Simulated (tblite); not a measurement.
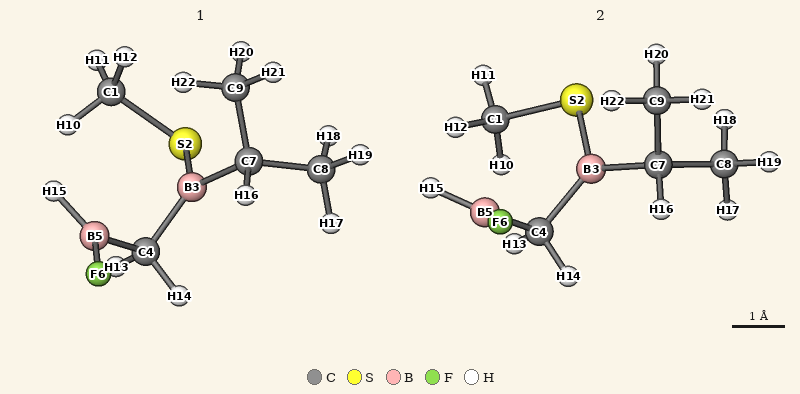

Two geometries of C5H13B2FS, drawn at one scale. One is the start of a relaxation, the other its converged end. Style: ball-and-stick. Shown from a free direction.

Theory: GFN2-xTB geometry optimisation, gas phase (tblite). 

### Which of the two is the end point?

Structure 2 is the relaxed one. Over 158 geometry steps the energy falls by 96.5 kJ/mol. The largest move after the best rigid fit is that of H12, 2.01 Å. By element the largest moves are H 2.01 Å, S 1.19 Å, F 1.01 Å, C 0.78 Å, B 0.50 Å. Among the contacts that change: S2–B3 1.903 → 1.775 Å, B5–F6 1.442 → 1.319 Å, C4–H14 1.117 → 1.090 Å, C1–H11 1.109 → 1.085 Å. Among the angles between lasting bonds that change: C1–S2–B3 94.6° → 105.7°, C4–B5–H15 119.2° → 125.2°, F6–B5–H15 119.9° → 115.6°. Groups turn about S2–B3 by about 80°, C4–B5 by about 35°, B3–C4 by about 25°.

Run time: the GFN2-xTB geometry optimisation behind this (22 atoms in its input) took 2.2 s on one thread of Intel Xeon, with a peak memory of 0.18 GiB. The host was shared, so the time is rough.
